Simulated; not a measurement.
# The band structure of PtTe₂

A single layer of PtTe₂ with a hexagonal cell, 2.8 Å from its lowest to its highest nuclei, with a = 3.930 Å in the plane. The bands below were computed with PBEsol (a plane-wave cutoff of 420 eV and 6 × 6 × 1 k-points). Dots are the computed points. Zero is the top of the valence band.

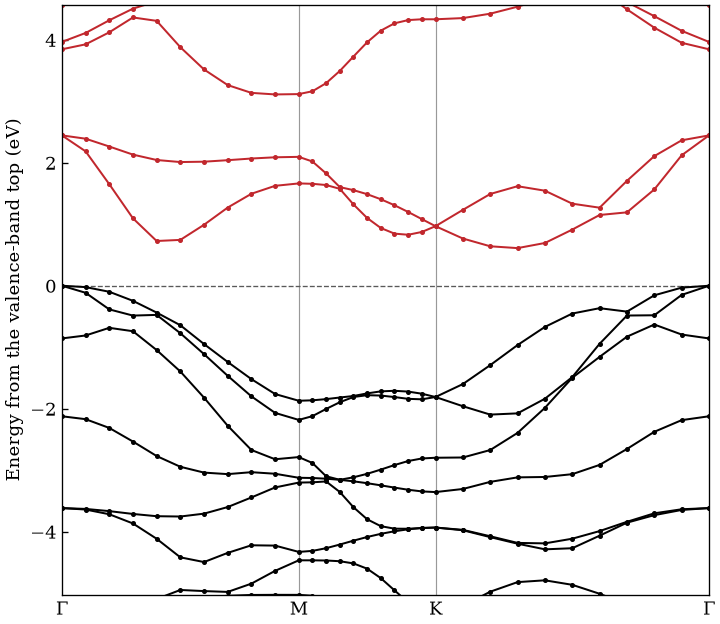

**Where on the path does the valence band peak?** At Γ.

**Where does the lowest empty state lie?** Between K and Γ (about 30 % of the way from K).

**Is the gap on this path direct, and how large is it?** Indirect, 0.61 eV; the smallest vertical gap is 1.16 eV.

Spin–orbit coupling is left out.

The run (SCF and bands, PBEsol, Te2Pt, 3 atoms, k-mesh 6×6×1, cutoff 420 eV) took 3.9 s on 4 threads of Arm Neoverse V1, shared host.
